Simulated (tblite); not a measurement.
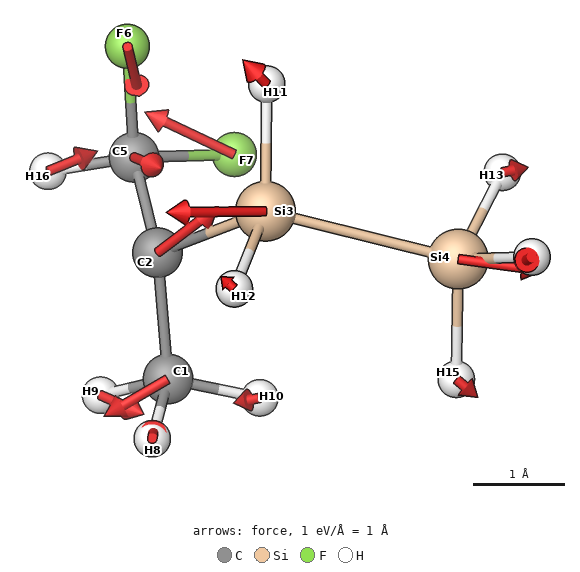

Starting geometry of C3H9F2Si2 (multiplicity 2) with the computed forces as red arrows. A ball-and-stick model, seen at a tilt.

The calculation used GFN2-xTB geometry optimisation, gas phase in tblite. 

> Is this structure relaxed? If not, where do the atoms go?

It isn't relaxed: the largest force vector, on a Si atom, is 1.22 eV/Å. The final displacements have little in common with the starting forces (cosine between the two patterns 0.14). The atom that moves furthest after the best rigid fit is an H atom (1.09 Å). Largest moves by element: H 1.09 Å, F 0.87 Å, C 0.47 Å, Si 0.40 Å. Some distances before and after: Si–Si 2.251 → 2.340 Å, C–F 1.411 → 1.383 Å, C–F 1.383 → 1.359 Å, C–H 1.109 → 1.086 Å. Among the angles between lasting bonds that change: C–C–Si 114.6° → 125.2°, Si–Si–H 105.2° → 113.0°, F–C–H 111.4° → 105.6°. Among other motions, groups turn about C–C by about 35°. Over 128 geometry steps the energy falls by 0.422 eV.

The GFN2-xTB geometry optimisation behind this (16 atoms in its input) took 0.76 s (wall time) on one thread of Arm Neoverse V2, with a peak memory of 0.18 GiB. The host was shared, so the time is rough.
